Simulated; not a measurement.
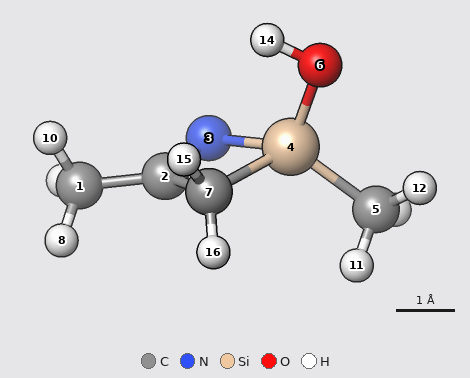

**Figure 1.** The starting structure (ball-and-stick view, seen at a tilt; atoms are numbered from 1 in the order of the input). Bond lengths as drawn: C–C 1.48 to 1.51 Å, C–H 1.06 to 1.09 Å, C–N 1.35 Å, C–Si 1.87 to 1.89 Å, H–O 1.05 Å, N–Si 1.86 Å and O–Si 1.68 Å.

# Molecular dynamics of C$_{4}$H$_{9}$NOSi (part 1 of 2)

System: C$_{4}$H$_{9}$NOSi.
Method: RKS r2SCANh-D4/STO-3G.

It belongs to a series of runs on one base structure; here: dynamics from the last frame of an earlier run. Figures and captions count atoms from 1; the log counts them from 0 in places.

Input:
```yaml
crystal:
  periodic: [false, false, false]
  atoms:
    - { symbol: C, position_ang: [-1.761643, -1.991471, -0.129767] }
    - { symbol: C, position_ang: [-0.809551, -0.819188, -0.153776] }
    - { symbol: "N", position_ang: [-0.746724, 0.030935, -1.204242] }
    - { symbol: Si, position_ang: [0.393362, 1.095455, -0.188855] }
    - { symbol: C, position_ang: [2.210727, 1.301486, -0.577788] }
    - { symbol: O, position_ang: [-0.227304, 2.567882, 0.338544] }
    - { symbol: C, position_ang: [-0.058178, -0.288341, 1.01035] }
    - { symbol: H, position_ang: [-1.309381, -2.815763, 0.430196] }
    - { symbol: H, position_ang: [-2.043328, -2.294536, -1.133336] }
    - { symbol: H, position_ang: [-2.699916, -1.684005, 0.328741] }
    - { symbol: H, position_ang: [2.661883, 0.433413, -0.103152] }
    - { symbol: H, position_ang: [2.503933, 2.191038, -0.076187] }
    - { symbol: H, position_ang: [2.432991, 1.355852, -1.636759] }
    - { symbol: H, position_ang: [-1.185561, 2.283881, 0.659202] }
    - { symbol: H, position_ang: [-0.750311, -0.065573, 1.802845] }
    - { symbol: H, position_ang: [0.739123, -0.935334, 1.379835] }
basis:
  gaussian: { orbitals: STO-3G }
hamiltonian:
  xc: r2scanh
  dispersion: d4
md:
  timestep: 0.5
  n_steps: 150
  ensemble: nvt_langevin
  temperature: 700.0
  initial_velocities: maxwell_boltzmann
  seed: 466665
  friction: 0.01
  masses: [{ species: H, mass: 10.0 }]
scf:
  lower_state_search: "off"
```

Run on 1 thread of Arm Neoverse N1, 24 GiB of memory available, shared host.

Run as:
```bash
dft run input.yaml --threads 1 --pin off --max-ram 2048MiB --backend cpu --events-out ev --progress --plain --runs-dir out
```

Output:
```
Engine: dft, aarch64-unknown-linux-gnu
Functional definition: r2SCANh
  parameter a = 0.1
  parameter k0 = 0.174
  parameter k1 = 0.065
  parameter a1 = 4.9479
  exchange = (1 - a)*r2scan_x(k0 = k0, k1 = k1, a1 = a1) + a*exact_x
  correlation = r2scan_c
these checks for a lower state are left out or cut short: stability, starts, cluster_reference, orbital_swaps, neighbouring_geometries, increment
712 factors; integrals over basis functions are off by at most 1.1e-5 eV
mean field evaluation 1: about -15510.4305 eV, gradient 3.8e1 eV
mean field evaluation 2: about -15499.9118 eV, gradient 6.9e1 eV
mean field evaluation 4: about -15514.8789 eV, gradient 2.0e0 eV
mean field evaluation 8: about -15514.7747 eV, gradient 4.5e-2 eV
mean field evaluation 16: about -15514.7747 eV, gradient 3.3e-6 eV
mean field -15514.77473146 eV, -570.1574550890 hartree, gradient 3.3e-6 eV, S^2 0.000000; 0 other end points of the search recorded, 0 dependent functions left out
the calculation of the forces begins
reference -15514.77473833 eV, -570.1574553417 hartree; 31, 31 occupied and 17, 17 virtual orbitals, 712 factors
md step     0: t =     0.00 fs  T =   656.2 K  F+E_penalty+E_count = -15514.87954155 eV  E_kin = 1.357230 eV  (14 SCF iters)
these checks for a lower state are left out or cut short: stability, starts, cluster_reference, orbital_swaps, neighbouring_geometries, increment
712 factors; integrals over basis functions are off by at most 1.1e-5 eV
mean field -15514.75753433 eV, -570.1568231062 hartree, gradient 1.7e-6 eV, S^2 0.000000; 0 other end points of the search recorded, 0 dependent functions left out
the calculation of the forces begins
reference -15514.75754121 eV, -570.1568233590 hartree; 31, 31 occupied and 17, 17 virtual orbitals, 712 factors
md step     1: t =     0.50 fs  T =   626.2 K  F+E_penalty+E_count = -15514.86240883 eV  E_kin = 1.294995 eV  (20 SCF iters)
[... from here on the SCF iterations and repeated set-up lines of each step are left out, up to the last step ...]
md step     2: t =     1.00 fs  T =   580.8 K  F+E_penalty+E_count = -15514.82877760 eV  E_kin = 1.201116 eV  (20 SCF iters)
md step     3: t =     1.50 fs  T =   590.8 K  F+E_penalty+E_count = -15514.78299949 eV  E_kin = 1.221822 eV  (20 SCF iters)
md step     4: t =     2.00 fs  T =   588.6 K  F+E_penalty+E_count = -15514.72597384 eV  E_kin = 1.217272 eV  (20 SCF iters)
md step     5: t =     2.50 fs  T =   560.3 K  F+E_penalty+E_count = -15514.65751861 eV  E_kin = 1.158754 eV  (20 SCF iters)
md step     6: t =     3.00 fs  T =   536.9 K  F+E_penalty+E_count = -15514.58177754 eV  E_kin = 1.110318 eV  (20 SCF iters)
md step     7: t =     3.50 fs  T =   512.9 K  F+E_penalty+E_count = -15514.50579075 eV  E_kin = 1.060776 eV  (19 SCF iters)
md step     8: t =     4.00 fs  T =   458.0 K  F+E_penalty+E_count = -15514.43603008 eV  E_kin = 0.947141 eV  (19 SCF iters)
md step     9: t =     4.50 fs  T =   451.4 K  F+E_penalty+E_count = -15514.37567797 eV  E_kin = 0.933564 eV  (19 SCF iters)
md step    10: t =     5.00 fs  T =   416.8 K  F+E_penalty+E_count = -15514.32502447 eV  E_kin = 0.861926 eV  (19 SCF iters)
md step    11: t =     5.50 fs  T =   397.2 K  F+E_penalty+E_count = -15514.29182578 eV  E_kin = 0.821507 eV  (19 SCF iters)
md step    12: t =     6.00 fs  T =   395.1 K  F+E_penalty+E_count = -15514.27968090 eV  E_kin = 0.817214 eV  (19 SCF iters)
md step    13: t =     6.50 fs  T =   409.3 K  F+E_penalty+E_count = -15514.28694609 eV  E_kin = 0.846421 eV  (19 SCF iters)
md step    14: t =     7.00 fs  T =   407.1 K  F+E_penalty+E_count = -15514.31023733 eV  E_kin = 0.841917 eV  (19 SCF iters)
md step    15: t =     7.50 fs  T =   412.8 K  F+E_penalty+E_count = -15514.34644929 eV  E_kin = 0.853708 eV  (19 SCF iters)
md step    16: t =     8.00 fs  T =   425.0 K  F+E_penalty+E_count = -15514.39208909 eV  E_kin = 0.878891 eV  (20 SCF iters)
md step    17: t =     8.50 fs  T =   478.5 K  F+E_penalty+E_count = -15514.44366210 eV  E_kin = 0.989674 eV  (20 SCF iters)
md step    18: t =     9.00 fs  T =   524.0 K  F+E_penalty+E_count = -15514.49924243 eV  E_kin = 1.083653 eV  (20 SCF iters)
md step    19: t =     9.50 fs  T =   552.3 K  F+E_penalty+E_count = -15514.55273925 eV  E_kin = 1.142302 eV  (20 SCF iters)
md step    20: t =    10.00 fs  T =   602.9 K  F+E_penalty+E_count = -15514.59686337 eV  E_kin = 1.246959 eV  (20 SCF iters)
md step    21: t =    10.50 fs  T =   651.7 K  F+E_penalty+E_count = -15514.62624104 eV  E_kin = 1.347727 eV  (20 SCF iters)
md step    22: t =    11.00 fs  T =   631.9 K  F+E_penalty+E_count = -15514.63832613 eV  E_kin = 1.306948 eV  (20 SCF iters)
md step    23: t =    11.50 fs  T =   655.3 K  F+E_penalty+E_count = -15514.63424268 eV  E_kin = 1.355270 eV  (20 SCF iters)
md step    24: t =    12.00 fs  T =   624.5 K  F+E_penalty+E_count = -15514.61515302 eV  E_kin = 1.291542 eV  (19 SCF iters)
md step    25: t =    12.50 fs  T =   590.8 K  F+E_penalty+E_count = -15514.58387192 eV  E_kin = 1.221809 eV  (19 SCF iters)
md step    26: t =    13.00 fs  T =   544.0 K  F+E_penalty+E_count = -15514.54394033 eV  E_kin = 1.125079 eV  (20 SCF iters)
md step    27: t =    13.50 fs  T =   522.9 K  F+E_penalty+E_count = -15514.50050351 eV  E_kin = 1.081462 eV  (21 SCF iters)
md step    28: t =    14.00 fs  T =   487.9 K  F+E_penalty+E_count = -15514.45471895 eV  E_kin = 1.009076 eV  (21 SCF iters)
md step    29: t =    14.50 fs  T =   493.8 K  F+E_penalty+E_count = -15514.41016540 eV  E_kin = 1.021228 eV  (21 SCF iters)
md step    30: t =    15.00 fs  T =   479.7 K  F+E_penalty+E_count = -15514.37520479 eV  E_kin = 0.992144 eV  (21 SCF iters)
md step    31: t =    15.50 fs  T =   462.9 K  F+E_penalty+E_count = -15514.35150550 eV  E_kin = 0.957289 eV  (21 SCF iters)
md step    32: t =    16.00 fs  T =   461.0 K  F+E_penalty+E_count = -15514.33752853 eV  E_kin = 0.953334 eV  (21 SCF iters)
md step    33: t =    16.50 fs  T =   474.0 K  F+E_penalty+E_count = -15514.33394034 eV  E_kin = 0.980319 eV  (21 SCF iters)
md step    34: t =    17.00 fs  T =   479.0 K  F+E_penalty+E_count = -15514.33957563 eV  E_kin = 0.990644 eV  (20 SCF iters)
md step    35: t =    17.50 fs  T =   481.7 K  F+E_penalty+E_count = -15514.35334875 eV  E_kin = 0.996170 eV  (20 SCF iters)
md step    36: t =    18.00 fs  T =   492.3 K  F+E_penalty+E_count = -15514.37288355 eV  E_kin = 1.018221 eV  (20 SCF iters)
md step    37: t =    18.50 fs  T =   498.3 K  F+E_penalty+E_count = -15514.39733094 eV  E_kin = 1.030571 eV  (20 SCF iters)
md step    38: t =    19.00 fs  T =   510.5 K  F+E_penalty+E_count = -15514.42292972 eV  E_kin = 1.055728 eV  (20 SCF iters)
md step    39: t =    19.50 fs  T =   495.3 K  F+E_penalty+E_count = -15514.44461911 eV  E_kin = 1.024433 eV  (20 SCF iters)
md step    40: t =    20.00 fs  T =   479.0 K  F+E_penalty+E_count = -15514.46426873 eV  E_kin = 0.990547 eV  (20 SCF iters)
md step    41: t =    20.50 fs  T =   493.5 K  F+E_penalty+E_count = -15514.48108297 eV  E_kin = 1.020657 eV  (21 SCF iters)
md step    42: t =    21.00 fs  T =   497.6 K  F+E_penalty+E_count = -15514.49105770 eV  E_kin = 1.029216 eV  (21 SCF iters)
md step    43: t =    21.50 fs  T =   546.6 K  F+E_penalty+E_count = -15514.49369579 eV  E_kin = 1.130488 eV  (21 SCF iters)
md step    44: t =    22.00 fs  T =   534.5 K  F+E_penalty+E_count = -15514.48731097 eV  E_kin = 1.105343 eV  (21 SCF iters)
md step    45: t =    22.50 fs  T =   538.4 K  F+E_penalty+E_count = -15514.47132613 eV  E_kin = 1.113598 eV  (21 SCF iters)
md step    46: t =    23.00 fs  T =   513.9 K  F+E_penalty+E_count = -15514.44759211 eV  E_kin = 1.062856 eV  (21 SCF iters)
md step    47: t =    23.50 fs  T =   517.0 K  F+E_penalty+E_count = -15514.41896738 eV  E_kin = 1.069223 eV  (21 SCF iters)
md step    48: t =    24.00 fs  T =   492.9 K  F+E_penalty+E_count = -15514.38846407 eV  E_kin = 1.019433 eV  (21 SCF iters)
md step    49: t =    24.50 fs  T =   475.6 K  F+E_penalty+E_count = -15514.35741188 eV  E_kin = 0.983693 eV  (20 SCF iters)
md step    50: t =    25.00 fs  T =   496.0 K  F+E_penalty+E_count = -15514.32723592 eV  E_kin = 1.025796 eV  (20 SCF iters)
md step    51: t =    25.50 fs  T =   504.7 K  F+E_penalty+E_count = -15514.30002679 eV  E_kin = 1.043824 eV  (20 SCF iters)
md step    52: t =    26.00 fs  T =   510.6 K  F+E_penalty+E_count = -15514.27575005 eV  E_kin = 1.055991 eV  (20 SCF iters)
md step    53: t =    26.50 fs  T =   512.4 K  F+E_penalty+E_count = -15514.25763122 eV  E_kin = 1.059761 eV  (20 SCF iters)
md step    54: t =    27.00 fs  T =   505.6 K  F+E_penalty+E_count = -15514.24945222 eV  E_kin = 1.045676 eV  (20 SCF iters)
md step    55: t =    27.50 fs  T =   498.7 K  F+E_penalty+E_count = -15514.25048862 eV  E_kin = 1.031431 eV  (20 SCF iters)
md step    56: t =    28.00 fs  T =   521.2 K  F+E_penalty+E_count = -15514.26069136 eV  E_kin = 1.077944 eV  (20 SCF iters)
md step    57: t =    28.50 fs  T =   517.8 K  F+E_penalty+E_count = -15514.27813060 eV  E_kin = 1.070913 eV  (21 SCF iters)
md step    58: t =    29.00 fs  T =   523.7 K  F+E_penalty+E_count = -15514.30067242 eV  E_kin = 1.083184 eV  (21 SCF iters)
md step    59: t =    29.50 fs  T =   538.0 K  F+E_penalty+E_count = -15514.32661535 eV  E_kin = 1.112688 eV  (21 SCF iters)
md step    60: t =    30.00 fs  T =   546.9 K  F+E_penalty+E_count = -15514.35290617 eV  E_kin = 1.131100 eV  (21 SCF iters)
md step    61: t =    30.50 fs  T =   587.1 K  F+E_penalty+E_count = -15514.38265291 eV  E_kin = 1.214291 eV  (21 SCF iters)
md step    62: t =    31.00 fs  T =   606.2 K  F+E_penalty+E_count = -15514.41565120 eV  E_kin = 1.253620 eV  (21 SCF iters)
md step    63: t =    31.50 fs  T =   586.8 K  F+E_penalty+E_count = -15514.44548561 eV  E_kin = 1.213672 eV  (21 SCF iters)
md step    64: t =    32.00 fs  T =   594.9 K  F+E_penalty+E_count = -15514.47045600 eV  E_kin = 1.230316 eV  (21 SCF iters)
md step    65: t =    32.50 fs  T =   628.1 K  F+E_penalty+E_count = -15514.48998236 eV  E_kin = 1.298919 eV  (21 SCF iters)
md step    66: t =    33.00 fs  T =   649.5 K  F+E_penalty+E_count = -15514.50210055 eV  E_kin = 1.343175 eV  (21 SCF iters)
md step    67: t =    33.50 fs  T =   634.0 K  F+E_penalty+E_count = -15514.50508789 eV  E_kin = 1.311214 eV  (21 SCF iters)
md step    68: t =    34.00 fs  T =   625.9 K  F+E_penalty+E_count = -15514.49852795 eV  E_kin = 1.294549 eV  (21 SCF iters)
md step    69: t =    34.50 fs  T =   660.4 K  F+E_penalty+E_count = -15514.48469412 eV  E_kin = 1.365837 eV  (21 SCF iters)
md step    70: t =    35.00 fs  T =   676.8 K  F+E_penalty+E_count = -15514.46514210 eV  E_kin = 1.399635 eV  (21 SCF iters)
md step    71: t =    35.50 fs  T =   666.5 K  F+E_penalty+E_count = -15514.44170269 eV  E_kin = 1.378494 eV  (21 SCF iters)
md step    72: t =    36.00 fs  T =   670.6 K  F+E_penalty+E_count = -15514.41759788 eV  E_kin = 1.386830 eV  (21 SCF iters)
md step    73: t =    36.50 fs  T =   679.9 K  F+E_penalty+E_count = -15514.39264258 eV  E_kin = 1.406072 eV  (20 SCF iters)
md step    74: t =    37.00 fs  T =   678.8 K  F+E_penalty+E_count = -15514.36926079 eV  E_kin = 1.403902 eV  (20 SCF iters)
md step    75: t =    37.50 fs  T =   645.0 K  F+E_penalty+E_count = -15514.34968279 eV  E_kin = 1.334015 eV  (20 SCF iters)
md step    76: t =    38.00 fs  T =   658.0 K  F+E_penalty+E_count = -15514.33361688 eV  E_kin = 1.360767 eV  (20 SCF iters)
md step    77: t =    38.50 fs  T =   644.4 K  F+E_penalty+E_count = -15514.32256944 eV  E_kin = 1.332700 eV  (20 SCF iters)
md step    78: t =    39.00 fs  T =   654.4 K  F+E_penalty+E_count = -15514.31833261 eV  E_kin = 1.353352 eV  (20 SCF iters)
md step    79: t =    39.50 fs  T =   652.6 K  F+E_penalty+E_count = -15514.32198222 eV  E_kin = 1.349614 eV  (20 SCF iters)
md step    80: t =    40.00 fs  T =   682.3 K  F+E_penalty+E_count = -15514.33626432 eV  E_kin = 1.411199 eV  (20 SCF iters)
md step    81: t =    40.50 fs  T =   670.7 K  F+E_penalty+E_count = -15514.35520215 eV  E_kin = 1.387145 eV  (20 SCF iters)
md step    82: t =    41.00 fs  T =   700.0 K  F+E_penalty+E_count = -15514.37488158 eV  E_kin = 1.447676 eV  (20 SCF iters)
md step    83: t =    41.50 fs  T =   693.3 K  F+E_penalty+E_count = -15514.39551117 eV  E_kin = 1.433841 eV  (20 SCF iters)
md step    84: t =    42.00 fs  T =   715.2 K  F+E_penalty+E_count = -15514.41409484 eV  E_kin = 1.479051 eV  (20 SCF iters)
md step    85: t =    42.50 fs  T =   690.8 K  F+E_penalty+E_count = -15514.43095137 eV  E_kin = 1.428764 eV  (20 SCF iters)
md step    86: t =    43.00 fs  T =   691.5 K  F+E_penalty+E_count = -15514.44510787 eV  E_kin = 1.430132 eV  (20 SCF iters)
md step    87: t =    43.50 fs  T =   705.7 K  F+E_penalty+E_count = -15514.45568653 eV  E_kin = 1.459496 eV  (20 SCF iters)
md step    88: t =    44.00 fs  T =   703.1 K  F+E_penalty+E_count = -15514.45979391 eV  E_kin = 1.454130 eV  (20 SCF iters)
md step    89: t =    44.50 fs  T =   692.2 K  F+E_penalty+E_count = -15514.45590417 eV  E_kin = 1.431540 eV  (20 SCF iters)
md step    90: t =    45.00 fs  T =   731.0 K  F+E_penalty+E_count = -15514.44646468 eV  E_kin = 1.511836 eV  (20 SCF iters)
md step    91: t =    45.50 fs  T =   692.2 K  F+E_penalty+E_count = -15514.42866884 eV  E_kin = 1.431588 eV  (20 SCF iters)
md step    92: t =    46.00 fs  T =   680.5 K  F+E_penalty+E_count = -15514.40197209 eV  E_kin = 1.407376 eV  (20 SCF iters)
md step    93: t =    46.50 fs  T =   657.5 K  F+E_penalty+E_count = -15514.36848983 eV  E_kin = 1.359743 eV  (20 SCF iters)
md step    94: t =    47.00 fs  T =   664.1 K  F+E_penalty+E_count = -15514.32975819 eV  E_kin = 1.373517 eV  (20 SCF iters)
md step    95: t =    47.50 fs  T =   611.2 K  F+E_penalty+E_count = -15514.28941773 eV  E_kin = 1.264139 eV  (20 SCF iters)
md step    96: t =    48.00 fs  T =   608.7 K  F+E_penalty+E_count = -15514.25057444 eV  E_kin = 1.258849 eV  (20 SCF iters)
md step    97: t =    48.50 fs  T =   586.3 K  F+E_penalty+E_count = -15514.21666937 eV  E_kin = 1.212630 eV  (20 SCF iters)
md step    98: t =    49.00 fs  T =   618.1 K  F+E_penalty+E_count = -15514.19180042 eV  E_kin = 1.278367 eV  (20 SCF iters)
md step    99: t =    49.50 fs  T =   593.1 K  F+E_penalty+E_count = -15514.17680427 eV  E_kin = 1.226630 eV  (20 SCF iters)
md step   100: t =    50.00 fs  T =   561.8 K  F+E_penalty+E_count = -15514.17799061 eV  E_kin = 1.161857 eV  (21 SCF iters)
md step   101: t =    50.50 fs  T =   585.4 K  F+E_penalty+E_count = -15514.19299885 eV  E_kin = 1.210636 eV  (21 SCF iters)
md step   102: t =    51.00 fs  T =   594.2 K  F+E_penalty+E_count = -15514.21715816 eV  E_kin = 1.228992 eV  (21 SCF iters)
md step   103: t =    51.50 fs  T =   603.8 K  F+E_penalty+E_count = -15514.25297116 eV  E_kin = 1.248816 eV  (20 SCF iters)
md step   104: t =    52.00 fs  T =   650.7 K  F+E_penalty+E_count = -15514.29972182 eV  E_kin = 1.345790 eV  (20 SCF iters)
md step   105: t =    52.50 fs  T =   678.1 K  F+E_penalty+E_count = -15514.35178632 eV  E_kin = 1.402330 eV  (20 SCF iters)
md step   106: t =    53.00 fs  T =   719.7 K  F+E_penalty+E_count = -15514.40675197 eV  E_kin = 1.488430 eV  (20 SCF iters)
md step   107: t =    53.50 fs  T =   770.5 K  F+E_penalty+E_count = -15514.46290651 eV  E_kin = 1.593534 eV  (20 SCF iters)
md step   108: t =    54.00 fs  T =   815.9 K  F+E_penalty+E_count = -15514.51324001 eV  E_kin = 1.687476 eV  (20 SCF iters)
md step   109: t =    54.50 fs  T =   874.5 K  F+E_penalty+E_count = -15514.55052732 eV  E_kin = 1.808626 eV  (20 SCF iters)
md step   110: t =    55.00 fs  T =   877.2 K  F+E_penalty+E_count = -15514.57157550 eV  E_kin = 1.814289 eV  (20 SCF iters)
md step   111: t =    55.50 fs  T =   852.1 K  F+E_penalty+E_count = -15514.57260910 eV  E_kin = 1.762190 eV  (20 SCF iters)
md step   112: t =    56.00 fs  T =   830.4 K  F+E_penalty+E_count = -15514.54998626 eV  E_kin = 1.717326 eV  (20 SCF iters)
md step   113: t =    56.50 fs  T =   779.1 K  F+E_penalty+E_count = -15514.50809603 eV  E_kin = 1.611307 eV  (20 SCF iters)
md step   114: t =    57.00 fs  T =   725.8 K  F+E_penalty+E_count = -15514.45241265 eV  E_kin = 1.501004 eV  (20 SCF iters)
md step   115: t =    57.50 fs  T =   721.2 K  F+E_penalty+E_count = -15514.38864059 eV  E_kin = 1.491625 eV  (20 SCF iters)
md step   116: t =    58.00 fs  T =   704.2 K  F+E_penalty+E_count = -15514.31843820 eV  E_kin = 1.456346 eV  (20 SCF iters)
md step   117: t =    58.50 fs  T =   679.3 K  F+E_penalty+E_count = -15514.24712369 eV  E_kin = 1.404996 eV  (19 SCF iters)
md step   118: t =    59.00 fs  T =   649.8 K  F+E_penalty+E_count = -15514.18180778 eV  E_kin = 1.343906 eV  (20 SCF iters)
```

The r2SCANh-D4/STO-3G dynamics run behind this (16 atoms in its input) took 21 min of wall time on one thread of Arm Neoverse N1. The machine was shared, so the time is rough. The program was a development build.
